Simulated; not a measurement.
# 89SiO₂–11BaO (mol %) glass: how the network is joined

An 89SiO₂–11BaO (mol %) glass at 2.66 g/cm³. The cell comes from a melt at 4000 K, run with the pair potential of Pedone and co-workers (2006) and cooled to 300 K at 25 K/ps. After that the atoms were relaxed with RPBE in the fixed cell. At this density RPBE finds a pressure of 1.8 GPa: the cell would rather grow.

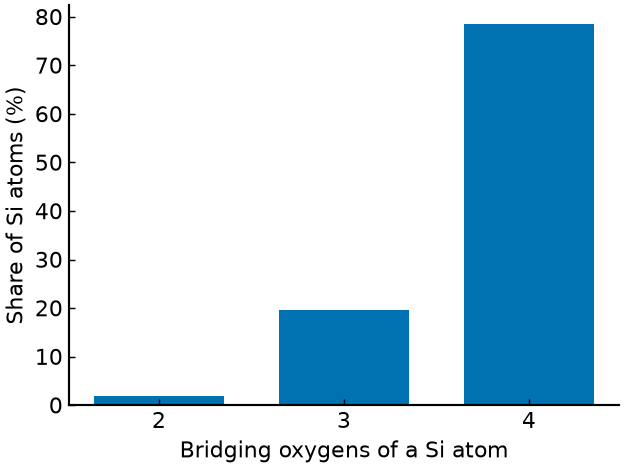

All 51 Si atoms have four oxygen neighbours. Bonds to Ba aren't counted here. An oxygen bridges where it is bound to two or more Si atoms: 96 of the 108 oxygens do, 12 hang on one such atom. On average a Si atom has 3.76 bridging oxygens. The composition alone fixes this mean: with 108 oxygens for 51 fourfold Si atoms and no oxygen left over, it has to be 8 − 2 × 108/51 = 3.76. The spread about it is the melt's doing. Neighbouring units (each a Si atom with its oxygens) share one corner each, never an edge.

Values given without a source come from calculations.

Run time: 12 min on 4 threads of Arm Neoverse V1, shared host (relaxation of atoms, RPBE, Ba2Si17O36, 165 atoms, k-mesh 1×1×1, cutoff 420 eV).
